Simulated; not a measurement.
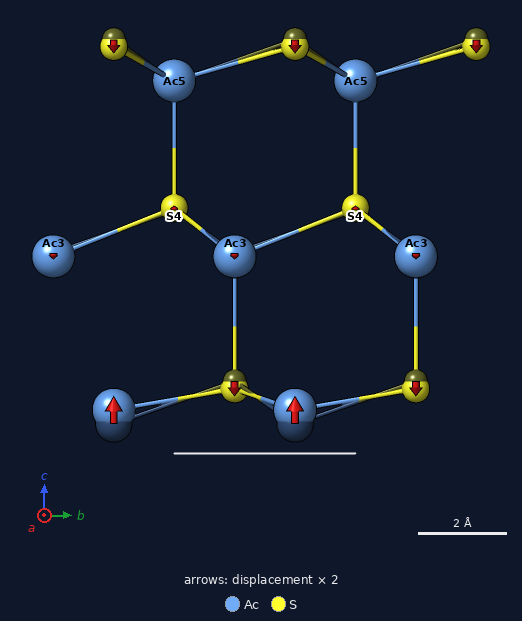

This is a relaxation of a slab of composition AcS (cut from the F-43m phase). The starting structure is drawn faded, the final one solid; red arrows show the displacements, magnified 2 times.

A ball-and-stick model of the cell of the calculation, outlined in the plane, without the vacuum, seen along the a axis.

The slab is the (1 1 1) face of AcS.

Computed with an electronic-structure code, DFT r2SCAN, scalar-relativistic, plane waves, PAW. Set-up: plane-wave cutoff 600 eV; k-point mesh 9 × 9 × 1; occupations gaussian; smearing width 0.1 eV; no spin polarisation; dipole correction; atoms relaxed in a fixed cell; force threshold 0.02 eV/Å; at most 60 steps.

What happened in the run?

Answer. An Ac atom moves most relative to the structure's centre: 0.32 Å along the normal (+c). By element the largest moves are Ac 0.32 Å, S 0.18 Å. The cell stays as it was. Some distances before and after: Ac–S 2.935 → 2.808 Å, Ac–S 2.935 → 3.036 Å, Ac–S 2.935 → 2.875 Å, Ac–S 2.935 → 2.981 Å. Among the angles between lasting bonds that change: Ac–S–Ac 109.5° → 99.8°, Ac–S–Ac 109.5° → 117.2°, S–Ac–S 109.5° → 117.2°. After 5 geometry steps the energy has fallen by 0.226 eV per cell of the calculation. The largest force component goes from 0.6 to 0.0048 eV/Å. The run took 6.5 min on 2 threads of Arm Neoverse V1, with other jobs on the host, peak memory 3.2 GiB.

Limits of the set-up: the cell has an odd number of electrons but was run without spin polarisation.
